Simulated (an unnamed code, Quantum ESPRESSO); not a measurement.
# The work function of Na(110), 5 layers, one monolayer of Ga on hollow sites, level by level, part 4 of 7

Wanted: work functions and the surface dipole of Na(110), 5 layers, one monolayer of Ga on hollow sites at several levels, with their cost.

Quantum ESPRESSO 7.5; plane-wave DFT, PBE, GBRV ultrasoft pseudopotentials; geometry and cross-check by the unnamed code with PAW datasets.

So far. Step 7 (Projections on atomic orbitals): The atomic orbitals miss 0.4 % of the occupied states; for empty states the projections can miss much more. Step 8 (Self-consistent run, with startingpot = atomic): From atomic densities this run did not converge under open boundaries; a start from the density of a periodic run is one way round.

## Step 9: SCF with pw.x

A plain periodic run, loosely converged, makes a sound starting density. Its levels are not used.

The input, esm.pre.in:

```
&control
  prefix = 'esm.pre'
  outdir = './out'
  pseudo_dir = './pseudo'
  calculation = 'scf'
  tprnfor = .true.
/
&system
  ibrav = 0
  nat = 6
  ntyp = 2
  ecutwfc = 40
  ecutrho = 200
  occupations = 'smearing'
  smearing = 'mv'
  degauss = 0.02
/
&electrons
  conv_thr = 1e-05
  mixing_beta = 0.4
  electron_maxstep = 120
  mixing_mode = 'local-TF'
/
ATOMIC_SPECIES
  Na  22.9898  na_pbe_v1.5.uspp.F.UPF
  Ga  69.7230  ga_pbe_v1.4.uspp.F.UPF
CELL_PARAMETERS angstrom
  2.99106168440000 -2.11500000000000 0.00000000000000
  2.99106168440000 2.11500000000000 0.00000000000000
  0.00000000000000 0.00000000000000 30.96424673770000
ATOMIC_POSITIONS crystal
  Na  0.000000000000 0.000000000000 -0.230332585327
  Na  0.500000000000 0.500000000000 -0.133735315927
  Na  0.000000000000 0.000000000000 -0.037138046427
  Na  0.485208392528 0.485208392528 0.058476002636
  Na  -0.031943388311 -0.031943388311 0.155202664571
  Ga  0.409922980898 0.409922980898 0.230332585327
K_POINTS automatic
  8 8 1 0 0 0
```

On the command line:

```sh
$ OMP_NUM_THREADS=1 mpirun -n 4 pw.x -nk 4 -in esm.pre.in > esm.pre.out
```

What it wrote:

```text
[banner, memory and clock lines left out]
Program PWSCF v.7.5 starts
[citation notice left out]

[...]
Message from routine setup:
[...]
bravais-lattice index     =            0
     lattice parameter (alat)  =       6.9226  a.u.
     unit-cell volume          =    2643.7651 (a.u.)^3
     number of atoms/cell      =            6
     number of atomic types    =            2
     number of electrons       =        64.00
     number of Kohn-Sham states=           38
     kinetic-energy cutoff     =      40.0000  Ry
     charge density cutoff     =     200.0000  Ry
     scf convergence threshold =      1.0E-05
     mixing beta               =       0.4000
     number of iterations used =            8  local-TF  mixing
     Exchange-correlation=  SLA  PW   PBX  PBC
                           (   1   4   3   4   0   0   0)

[...]
PseudoPot. # 1 for Na read from file:
     ./pseudo/na_pbe_v1.5.uspp.F.UPF
     Pseudo is Ultrasoft, Zval =  9.0
     Generated by new atomic code, or converted to UPF format
     Using radial grid of  819 points,  5 beta functions with:
                l(1) =   0
                l(2) =   0
                l(3) =   1
                l(4) =   1
                l(5) =   2
     Q(r) pseudized with  8 coefficients,  rinner =    1.250   1.250   1.250
                                                       1.250   1.250

     PseudoPot. # 2 for Ga read from file:
     ./pseudo/ga_pbe_v1.4.uspp.F.UPF
     Pseudo is Ultrasoft + core correction, Zval = 19.0
     Generated by new atomic code, or converted to UPF format
     Using radial grid of  871 points,  6 beta functions with:
                l(1) =   0
                l(2) =   0
                l(3) =   1
                l(4) =   1
                l(5) =   2
                l(6) =   2
     Q(r) pseudized with  8 coefficients,  rinner =    1.250   1.250   1.250
                                                       1.250   1.250

     atomic species   valence    mass     pseudopotential
     Na                9.00    22.98980     Na( 1.00)
     Ga               19.00    69.72300     Ga( 1.00)

      2 Sym. Ops. (no inversion) found

[...]
number of k points=    21  Marzari-Vanderbilt smearing, width (Ry)=  0.0200
[...]
Dense  grid:   126247 G-vectors     FFT dimensions: (  32,  32, 270)

     Smooth grid:    90165 G-vectors     FFT dimensions: (  27,  27, 240)

     Initial potential from superposition of free atoms

     starting charge      62.9685, renormalised to      64.0000

     negative rho (up, down):  1.971E-03 0.000E+00
     Starting wfcs are   37 randomized atomic wfcs +    1 random wfcs

     Self-consistent Calculation

     iteration #  1     ecut=    40.00 Ry     beta= 0.40
     Davidson diagonalization with overlap
     ethr =  1.00E-02,  avg # of iterations = 10.9

     negative rho (up, down):  2.444E-01 0.000E+00

     total energy              =    -877.03424958 Ry
     estimated scf accuracy    <     922.08464852 Ry

     iteration #  2     ecut=    40.00 Ry     beta= 0.40
[...]
negative rho (up, down):  3.521E-01 0.000E+00

[...]
total energy              =    -889.81871890 Ry
     estimated scf accuracy    <     146.56078162 Ry

     iteration #  3     ecut=    40.00 Ry     beta= 0.40
[...]
negative rho (up, down):  3.546E-01 0.000E+00

[...]
total energy              =    -895.46100373 Ry
     estimated scf accuracy    <      40.21538341 Ry

     iteration #  4     ecut=    40.00 Ry     beta= 0.40
[...]
negative rho (up, down):  3.611E-01 0.000E+00

[...]
total energy              =    -893.37003170 Ry
     estimated scf accuracy    <      31.53754034 Ry

     iteration #  5     ecut=    40.00 Ry     beta= 0.40
[...]
negative rho (up, down):  2.832E-01 0.000E+00

[...]
total energy              =    -893.09244448 Ry
     estimated scf accuracy    <      22.52637276 Ry

     iteration #  6     ecut=    40.00 Ry     beta= 0.40
[...]
negative rho (up, down):  2.291E-01 0.000E+00

[...]
total energy              =    -889.08389565 Ry
     estimated scf accuracy    <      20.74626564 Ry

[...]
iteration # 31     ecut=    40.00 Ry     beta= 0.40
[...]
negative rho (up, down):  2.856E-03 0.000E+00

[...]
total energy              =    -891.99474513 Ry
     estimated scf accuracy    <       0.00012361 Ry

     iteration # 32     ecut=    40.00 Ry     beta= 0.40
[...]
negative rho (up, down):  1.881E-03 0.000E+00

[...]
total energy              =    -891.99472164 Ry
     estimated scf accuracy    <       0.00005213 Ry

     iteration # 33     ecut=    40.00 Ry     beta= 0.40
[...]
negative rho (up, down):  1.338E-03 0.000E+00

[...]
total energy              =    -891.99471027 Ry
     estimated scf accuracy    <       0.00001667 Ry

     iteration # 34     ecut=    40.00 Ry     beta= 0.40
[...]
negative rho (up, down):  1.403E-04 0.000E+00

[...]
End of self-consistent calculation

          k = 0.0000 0.0000 0.0000 ( 11199 PWs)   bands (ev):

   -95.0391 -95.0138 -94.9898 -53.5088 -53.3312 -53.3255 -53.2702 -52.9961
   -25.4395 -25.4132 -25.4118 -25.2528 -25.2495 -25.2440 -25.2383 -25.2382
   -25.2320 -25.1909 -25.1829 -25.1769 -24.9224 -24.9161 -24.8998 -15.3621
   -15.3464 -15.3246 -15.3175 -15.2959  -6.8837  -3.3741  -2.9555  -2.2889
    -1.4920  -0.5645   0.3631   1.7346   2.4589   3.0782

          k = 0.0765 0.1083 0.0000 ( 11228 PWs)   bands (ev):

   -95.0390 -95.0139 -94.9899 -53.5087 -53.3310 -53.3254 -53.2701 -52.9959
   -25.4391 -25.4161 -25.4126 -25.2522 -25.2493 -25.2461 -25.2404 -25.2397
   -25.2336 -25.1907 -25.1848 -25.1784 -24.9220 -24.9179 -24.9017 -15.3602
   -15.3475 -15.3217 -15.3187 -15.2957  -6.7200  -3.1717  -2.7553  -2.0924
    -1.3002  -0.3774   0.5438   1.9192   2.6363   2.9792

[...]
the Fermi energy is    -0.2662 ev

!    total energy              =    -891.99469274 Ry
     estimated scf accuracy    <       0.00000489 Ry
     smearing contrib. (-TS)   =       0.00015362 Ry
     internal energy E=F+TS    =    -891.99484636 Ry

     The total energy is F=E-TS. E is the sum of the following terms:
     one-electron contribution =   -2955.26858076 Ry
     hartree contribution      =    1476.06471370 Ry
     xc contribution           =    -119.84614051 Ry
     ewald contribution        =     707.05516121 Ry

     convergence has been achieved in  34 iterations

     negative rho (up, down):  1.403E-04 0.000E+00

     Forces acting on atoms (cartesian axes, Ry/au):

     atom    1 type  1   force =     0.00000052    0.00000000    0.00102259
     atom    2 type  1   force =     0.00000029   -0.00000000   -0.00058884
     atom    3 type  1   force =    -0.00005778    0.00000000   -0.00105849
     atom    4 type  1   force =     0.00000770    0.00000000    0.00058566
     atom    5 type  1   force =     0.00003175    0.00000000   -0.00021241
     atom    6 type  2   force =     0.00001752   -0.00000000    0.00025148

     Total force =     0.001723     Total SCF correction =     0.002666
     SCF correction compared to forces is large: reduce conv_thr to get better values

[...]
```

Numbers from this step:

| Property | Result |
| --- | --- |
| free energy | -12136.2061 eV |
| Fermi energy | -0.2662 eV |

## Step 10: Self-consistent run: open boundaries by the effective screening medium

The run with open boundaries is repeated, now from the density of the periodic run.

The effective screening medium with bc1 puts vacuum on both sides and removes the images along the normal. The slab must sit about z = 0, symmetry is kept, and the .esm1 file holds the planar potential.

esm.in is the input of step 9 with these lines changed:

```diff
@@ -1,3 +1,3 @@
 &control
-  prefix = 'esm.pre'
+  prefix = 'esm'
   outdir = './out'
@@ -16,5 +16,7 @@
   degauss = 0.02
+  assume_isolated = 'esm'
+  esm_bc = 'bc1'
 /
 &electrons
-  conv_thr = 1e-05
+  conv_thr = 1e-07
   mixing_beta = 0.4
@@ -22,2 +24,3 @@
   mixing_mode = 'local-TF'
+  startingpot = 'file'
 /
```

On the command line:

```sh
$ cp -r out/esm.pre.save out/esm.save
$ OMP_NUM_THREADS=1 mpirun -n 4 pw.x -nk 4 -in esm.in > esm.out
```

What it wrote:

```text
[banner, memory and clock lines left out]
Program PWSCF v.7.5 starts
[citation notice left out]

[...]
Message from routine setup:
[...]
bravais-lattice index     =            0
     lattice parameter (alat)  =       6.9226  a.u.
     unit-cell volume          =    2643.7651 (a.u.)^3
     number of atoms/cell      =            6
     number of atomic types    =            2
     number of electrons       =        64.00
     number of Kohn-Sham states=           38
     kinetic-energy cutoff     =      40.0000  Ry
     charge density cutoff     =     200.0000  Ry
     scf convergence threshold =      1.0E-07
     mixing beta               =       0.4000
     number of iterations used =            8  local-TF  mixing
     Exchange-correlation=  SLA  PW   PBX  PBC
                           (   1   4   3   4   0   0   0)

     Effective Screening Medium Method
     Boundary Conditions: Vacuum-Slab-Vacuum
     total charge in unit cell        =   0.0000
     grid points for fit at edges     =        4

[...]
PseudoPot. # 1 for Na read from file:
     ./pseudo/na_pbe_v1.5.uspp.F.UPF
     Pseudo is Ultrasoft, Zval =  9.0
     Generated by new atomic code, or converted to UPF format
     Using radial grid of  819 points,  5 beta functions with:
                l(1) =   0
                l(2) =   0
                l(3) =   1
                l(4) =   1
                l(5) =   2
     Q(r) pseudized with  8 coefficients,  rinner =    1.250   1.250   1.250
                                                       1.250   1.250

     PseudoPot. # 2 for Ga read from file:
     ./pseudo/ga_pbe_v1.4.uspp.F.UPF
     Pseudo is Ultrasoft + core correction, Zval = 19.0
     Generated by new atomic code, or converted to UPF format
     Using radial grid of  871 points,  6 beta functions with:
                l(1) =   0
                l(2) =   0
                l(3) =   1
                l(4) =   1
                l(5) =   2
                l(6) =   2
     Q(r) pseudized with  8 coefficients,  rinner =    1.250   1.250   1.250
                                                       1.250   1.250

     atomic species   valence    mass     pseudopotential
     Na                9.00    22.98980     Na( 1.00)
     Ga               19.00    69.72300     Ga( 1.00)

      2 Sym. Ops. (no inversion) found

[...]
number of k points=    21  Marzari-Vanderbilt smearing, width (Ry)=  0.0200
[...]
Dense  grid:   126247 G-vectors     FFT dimensions: (  32,  32, 270)

     Smooth grid:    90165 G-vectors     FFT dimensions: (  27,  27, 240)

     The initial density is read from file :
     ./out/esm.save/charge-density

     negative rho (up, down):  1.403E-04 0.000E+00
     Starting wfcs are   37 randomized atomic wfcs +    1 random wfcs

     Self-consistent Calculation

     iteration #  1     ecut=    40.00 Ry     beta= 0.40
     Davidson diagonalization with overlap
     c_bands:  4 eigenvalues not converged
     c_bands:  4 eigenvalues not converged
     c_bands:  3 eigenvalues not converged
     c_bands:  5 eigenvalues not converged
     c_bands:  5 eigenvalues not converged
     c_bands:  3 eigenvalues not converged
     ethr =  1.00E-05,  avg # of iterations = 47.6

     negative rho (up, down):  9.456E-04 0.000E+00

     total energy              =    -891.98972630 Ry
     estimated scf accuracy    <       1.13613042 Ry

     iteration #  2     ecut=    40.00 Ry     beta= 0.40
[...]
negative rho (up, down):  1.832E-03 0.000E+00

[...]
total energy              =    -891.99193497 Ry
     estimated scf accuracy    <       0.15101075 Ry

     iteration #  3     ecut=    40.00 Ry     beta= 0.40
[...]
negative rho (up, down):  1.783E-03 0.000E+00

[...]
total energy              =    -891.99406266 Ry
     estimated scf accuracy    <       0.00488171 Ry

     iteration #  4     ecut=    40.00 Ry     beta= 0.40
[...]
c_bands:  2 eigenvalues not converged
     c_bands:  2 eigenvalues not converged
     c_bands:  1 eigenvalues not converged
     c_bands:  3 eigenvalues not converged
     c_bands:  2 eigenvalues not converged
[...]
negative rho (up, down):  9.998E-04 0.000E+00

[...]
total energy              =    -891.99428801 Ry
     estimated scf accuracy    <       0.00157878 Ry

     iteration #  5     ecut=    40.00 Ry     beta= 0.40
[...]
c_bands:  1 eigenvalues not converged
     c_bands:  1 eigenvalues not converged
     c_bands:  1 eigenvalues not converged
     c_bands:  2 eigenvalues not converged
[...]
negative rho (up, down):  6.289E-04 0.000E+00

[...]
total energy              =    -891.99432373 Ry
     estimated scf accuracy    <       0.00385485 Ry

     iteration #  6     ecut=    40.00 Ry     beta= 0.40
[...]
c_bands:  1 eigenvalues not converged
     c_bands:  1 eigenvalues not converged
[...]
negative rho (up, down):  3.568E-04 0.000E+00

[...]
total energy              =    -891.99437885 Ry
     estimated scf accuracy    <       0.00110750 Ry

[...]
iteration # 18     ecut=    40.00 Ry     beta= 0.40
[...]
negative rho (up, down):  1.754E-04 0.000E+00

[...]
total energy              =    -891.99448373 Ry
     estimated scf accuracy    <       0.00000196 Ry

     iteration # 19     ecut=    40.00 Ry     beta= 0.40
[...]
negative rho (up, down):  1.543E-04 0.000E+00

[...]
total energy              =    -891.99448991 Ry
     estimated scf accuracy    <       0.00000016 Ry

     iteration # 20     ecut=    40.00 Ry     beta= 0.40
[...]
negative rho (up, down):  1.499E-04 0.000E+00

[...]
total energy              =    -891.99449429 Ry
     estimated scf accuracy    <       0.00000044 Ry

     iteration # 21     ecut=    40.00 Ry     beta= 0.40
[...]
negative rho (up, down):  1.434E-04 0.000E+00

[...]
End of self-consistent calculation

          k = 0.0000 0.0000 0.0000 ( 11199 PWs)   bands (ev):

   -98.1343 -98.1083 -98.0844 -56.5952 -56.4177 -56.4090 -56.3659 -56.0861
   -28.5261 -28.4996 -28.4982 -28.3424 -28.3308 -28.3304 -28.3242 -28.3224
   -28.3164 -28.2860 -28.2783 -28.2724 -28.0125 -28.0063 -27.9900 -18.4568
   -18.4410 -18.4188 -18.4122 -18.3900  -9.9743  -6.4651  -6.0469  -5.3808
    -4.5826  -3.6569  -2.7366  -1.3827  -0.6156   0.1397

          k = 0.0765 0.1083 0.0000 ( 11228 PWs)   bands (ev):

   -98.1342 -98.1084 -98.0844 -56.5951 -56.4176 -56.4089 -56.3657 -56.0860
   -28.5257 -28.5025 -28.4989 -28.3419 -28.3327 -28.3303 -28.3257 -28.3245
   -28.3179 -28.2858 -28.2802 -28.2739 -28.0121 -28.0082 -27.9919 -18.4550
   -18.4421 -18.4158 -18.4134 -18.3899  -9.8106  -6.2627  -5.8467  -5.1843
    -4.3909  -3.4698  -2.5560  -1.1972  -0.4406  -0.1125

[...]
the Fermi energy is    -3.3573 ev

!    total energy              =    -891.99449761 Ry
     estimated scf accuracy    <       0.00000001 Ry
     smearing contrib. (-TS)   =       0.00016388 Ry
     internal energy E=F+TS    =    -891.99466149 Ry

     The total energy is F=E-TS. E is the sum of the following terms:
     one-electron contribution =   11905.29654876 Ry
     hartree contribution      =   -5961.46427381 Ry
     xc contribution           =    -119.84539515 Ry
     ewald contribution        =   -6715.98154130 Ry

     convergence has been achieved in  21 iterations

     negative rho (up, down):  1.434E-04 0.000E+00

     Forces acting on atoms (cartesian axes, Ry/au):

     atom    1 type  1   force =     0.00000128   -0.00000000    0.00092944
     atom    2 type  1   force =    -0.00000454   -0.00000000   -0.00023491
     atom    3 type  1   force =    -0.00005463   -0.00000000   -0.00060129
     atom    4 type  1   force =     0.00000245    0.00000000    0.00008653
     atom    5 type  1   force =     0.00005278    0.00000000    0.00002444
     atom    6 type  2   force =     0.00000266    0.00000000    0.00037759

     Total force =     0.001199     Total SCF correction =     0.000675
     SCF correction compared to forces is large: reduce conv_thr to get better values

[...]
```

Numbers from this step:

```
free energy                                                    : -12136.2034 eV
Fermi energy                                                   : -3.357 eV
vacuum line at the lower end of the cell, over the Fermi level : 2.855 eV
vacuum line at the upper end of the cell, over the Fermi level : 3.860 eV
```

The potential energy, planar mean oscillates, so the rows of the table below give means over windows of 2.98 Å about each position, cut where the curve ends. Its maxima inside the range that stand out by 2 % of the span (Å: eV): -7.1: 23.5, -5.6: 1.84, -4.1: 23.6, -2.6: 1.86, -1.1: 23.7, 0.3: 1.79, 1.8: 23.6, 3.3: 1.79, 4.8: 23.9. Its minima: -7.9: 0.185, -6.3: 0.624, -4.9: 0.470, -3.3: 0.567, -1.9: 0.551, -0.3: 0.540, 1.0: 0.505, 2.6: 0.526, 4.0: 0.598, 7.1: -7.11.

Electrostatic potential energy of an electron; zero at the Fermi level. Potential energy, planar mean against z; means over each step:

```
 z (Å)  potential energy, planar mean (eV)
-13.99                                2.85
-11.01                                2.82
 -8.03                                7.36
 -5.05                                7.21
 -2.07                                7.23
  0.91                                7.20
  3.89                                7.31
  6.87                               -1.71
  9.85                                3.67
 12.83                                3.86
```

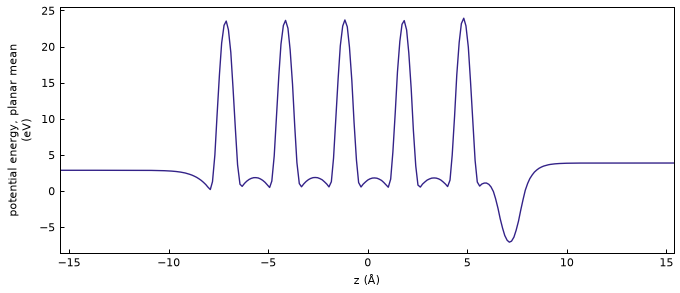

Potential energy, planar mean against z.

The vacuum levels are read from the outermost 0.7 Å of the cell on either side.

The run needed 21 iterations to bring the estimated error under 1e-07 Ry; the largest force on any atom, held or free, is 0.02 eV/Å.

The upper level is 3.860 eV against 3.859 eV from the periodic run.

(Continued in part 5 of 7.)

[Logs are printed without paths, hosts, clocks, repeated set-up lines and the standing remarks that a program may print on its own settings, such as how far it seeks lower states.]

[Hosts, paths, dates, database ids (printed as entryN), source tags and the programs' standing remarks are cut or masked in the printed files.]

[Maps of the electrostatic potential energy from the unnamed code leave out the sawtooth potential of an applied field or a dipole correction, so their vacuum need not be flat; planar profiles and work functions include it.]
